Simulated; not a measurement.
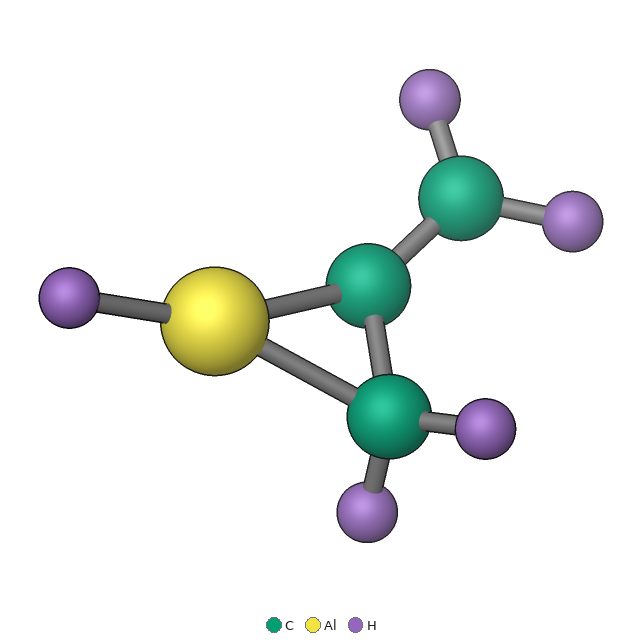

Source: calculation with the program.

Ball-and-stick drawing of a structure.

Q: Count the atoms of each element.

A: C3H5Al, 9 atoms: 3 carbon, 5 hydrogen and 1 aluminium.

Q: Which point group does it belong to?

A: C1.

Timing: the run behind this (9 atoms in its input) took 16 s of wall time on 2 threads of Arm Neoverse V2. The host was shared, and the program was a development build.
